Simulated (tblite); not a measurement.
# C2H6FOY (SMILES C[O][Y]([CH3])[F]): IPEA1-xTB (ALPB nitromethane)

Aim: the energy difference between two shapes of C2H6FOY at IPEA1-xTB (ALPB nitromethane), from 2 runs. The job is set up through an ASE script.

The calculation is run with tblite 0.8.0.

5 further runs of the same task are left out: 1 that didn't finish, 4 set aside as unsound or not needed.

### 1 The molecule

The species is C2H6FOY (11 atoms), meant as a singlet with charge 0. As SMILES, `C[O][Y]([CH3])[F]`. Geometry: relaxed at PBE0-D4/def2-TZVP. This is one conformer, not always the lowest.

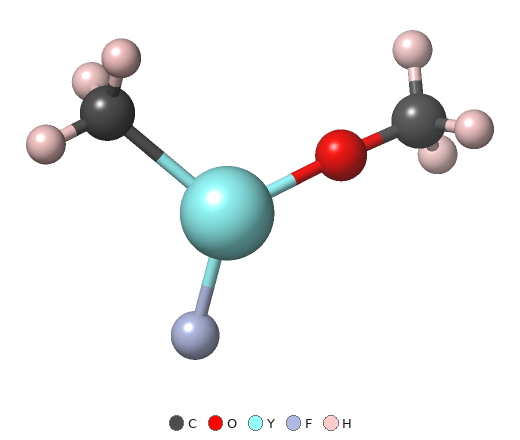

Viewed from a chosen angle; carbon dark grey, oxygen red, yttrium light teal, fluorine light blue, hydrogen pink.

### 2 A single-point energy at IPEA1-xTB (ALPB nitromethane)

File job.py:

```python
"""IPEA1-xTB single point with ASE"""
import json
import numpy as np
from ase import Atom, Atoms
from tblite.ase import TBLite
from ase.units import kcal, mol as mol_
from ase.units import Debye

molecule = Atoms([
    Atom("C", (-1.519300, 0.697000, 1.836900)),
    Atom("O", (-0.515500, 0.688600, 0.878500)),
    Atom("Y", (0.772100, 0.778400, -0.657300)),
    Atom("C", (1.424000, -1.341000, -1.482100)),
    Atom("F", (0.685900, 2.251600, -2.016200)),
    Atom("H", (-1.171500, 1.163800, 2.767100)),
    Atom("H", (-1.845100, -0.322400, 2.078100)),
    Atom("H", (-2.397200, 1.258000, 1.492700)),
    Atom("H", (2.163500, -1.290800, -2.292100)),
    Atom("H", (0.560800, -1.881900, -1.895200)),
    Atom("H", (1.842300, -2.001300, -0.710300)),
])
start = molecule.get_positions()

molecule.calc = TBLite(
    method="IPEA1-xTB",
    charge=0,
    multiplicity=1,
    solvation=("alpb", "nitromethane"),
    verbosity=0,
)
print(f"E: {molecule.get_potential_energy() / (kcal / mol_):.6f} kcal/mol")
print(f"Dipole: {np.linalg.norm(molecule.get_dipole_moment()) / Debye:.4f} D")
print("Charges:", np.round(molecule.get_charges(), 4))
json.dump(dict(energy=molecule.get_potential_energy(), forces=molecule.get_forces().tolist(), dipole=molecule.get_dipole_moment().tolist(), charges=molecule.get_charges().tolist(),
               symbols=molecule.get_chemical_symbols(), start=start.tolist(), final=molecule.positions.tolist()), open("results.json", "w"))
```

Run with:

```sh
$ python job.py
```

Output:

```text
E: -12216.953063 kcal/mol
Dipole: 4.0524 D
Charges: [ 0.0344 -0.4027  0.7032 -0.1016 -0.4732  0.0302  0.0386  0.0335  0.0414
  0.0507  0.0454]
```

Run time: 0.2 s. Hardware: 1 thread of Intel Xeon Platinum 8259CL at 2.50GHz (Skylake/Cascade Lake), shared host.

### 3 The distorted shape, same level

File script.py:

```python
import json
import numpy as np
from ase import Atoms
from tblite.ase import TBLite
from ase.units import kJ, mol as mol_
from ase.units import Debye

mol = Atoms(
    symbols=["C", "O", "Y", "C", "F", "H", "H", "H", "H", "H", "H"],
    positions=[
        [-1.529901, 0.796212, 1.839840],
        [-0.568349, 0.651155, 0.939079],
        [0.872176, 0.784109, -0.723688],
        [1.440980, -1.411685, -1.467513],
        [0.659804, 2.236737, -1.939573],
        [-1.143101, 1.189586, 2.742902],
        [-1.833690, -0.274874, 2.087357],
        [-2.413754, 1.232116, 1.483474],
        [2.169214, -1.286241, -2.220910],
        [0.466530, -1.842108, -1.853024],
        [1.818879, -2.024497, -0.694556],
    ],
)
start = mol.get_positions()

mol.calc = TBLite(method="IPEA1-xTB", solvation=("alpb", "nitromethane"), verbosity=0)
print(f"Energy: {mol.get_potential_energy() / (kJ / mol_):.6f} kJ/mol")
print(f"Dipole: {np.linalg.norm(mol.get_dipole_moment()) / Debye:.4f} D")
for a, q in zip(mol, mol.get_charges()):
    print(f"{a.symbol}{a.index + 1} {q:+.4f}")
json.dump(dict(energy=mol.get_potential_energy(), forces=mol.get_forces().tolist(), dipole=mol.get_dipole_moment().tolist(), charges=mol.get_charges().tolist(),
               symbols=mol.get_chemical_symbols(), start=start.tolist(), final=mol.positions.tolist()), open("results.json", "w"))
```

Run with:

```sh
$ python script.py
```

Output:

```text
Energy: -51026.107082 kJ/mol
Dipole: 3.9065 D
C1 +0.0376
O2 -0.4164
Y3 +0.7073
C4 -0.0994
F5 -0.4590
H6 +0.0253
H7 +0.0168
H8 +0.0298
H9 +0.0485
H10 +0.0552
H11 +0.0543
```

It took 0.2 s on 1 thread of Intel Xeon Platinum 8259CL at 2.50GHz (Skylake/Cascade Lake), shared host.

### 4 Results

Level: IPEA1-xTB (ALPB nitromethane).

| quantity | value |
| --- | --- |
| first shape: total energy | -19.46895 Eh |
| first shape: dipole moment | 4.05 D |
| first shape: largest force on an atom | 2.216 eV/Å |
| distorted shape: total energy | -19.43482 Eh |
| distorted shape: dipole moment | 3.91 D |
| distorted shape: largest force on an atom | 6.995 eV/Å |
| energy change with the atoms displaced | 0.929 eV |

In words: With the atoms displaced the energy rises by 0.93 eV (21.4 kcal/mol). The first shape isn't relaxed at this level, so the change isn't measured from a minimum. The largest force (first shape) is 2.22 eV/Å: the shape isn't a stationary point for this species at this level. Mulliken charges (first shape) run from -0.47 on F5 to +0.70 on Y3. Mulliken charges (distorted shape) run from -0.46 on F5 to +0.71 on Y3.
